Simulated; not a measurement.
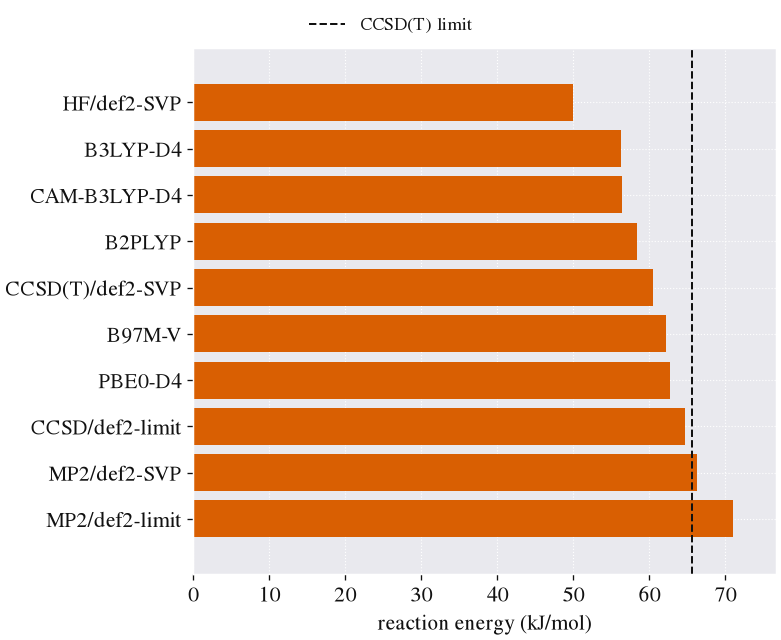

Electronic reaction energy of C₂H₇InO (CC[O][InH2]) + BSiH₄O₂F (OB(F)O[SiH3]) → CH₆BFO₂Si (COB(F)O[SiH3]) + CH₅InO (C[O][InH2]) (SMILES in brackets) at several levels (functionals in def2-TZVPP unless a basis is named), isolated molecules at PBE0-D4 triple-zeta geometries, minima by their frequencies, no zero-point or thermal terms. The line is frozen-core CCSD(T) at the basis limit (MP2 extrapolated from triple and quadruple zeta, plus CCSD(T) less MP2 in a smaller set). B2PLYP holds a correlation term that converges slowly with the basis, so part of the distance to the limit is basis error. No dispersion term is added to B2PLYP. The distance of HF/def2-SVP, CCSD(T)/def2-SVP and MP2/def2-SVP to the limit includes basis error. Core potentials past Kr.

Question: What range do the values span, the line included?

Answer: From 50.0 kJ/mol (HF/def2-SVP) to 71.0 kJ/mol (MP2/def2-limit).

Question: What do zero-point energy and temperature add?

Answer: Zero-point change −1.3 kJ/mol; at 298.15 K and 1 bar the CCSD(T) limit plus thermal terms gives an enthalpy of reaction of 66.0 and a free energy of 62.6 kJ/mol (harmonic PBE0-D4 modes, ideal gas).

Known limits of this run: outer-core shells are correlated without core-valence functions, which makes the correlated values less sure; spin-orbit coupling is left out, and with In it can shift these values; one conformer of each flexible molecule.
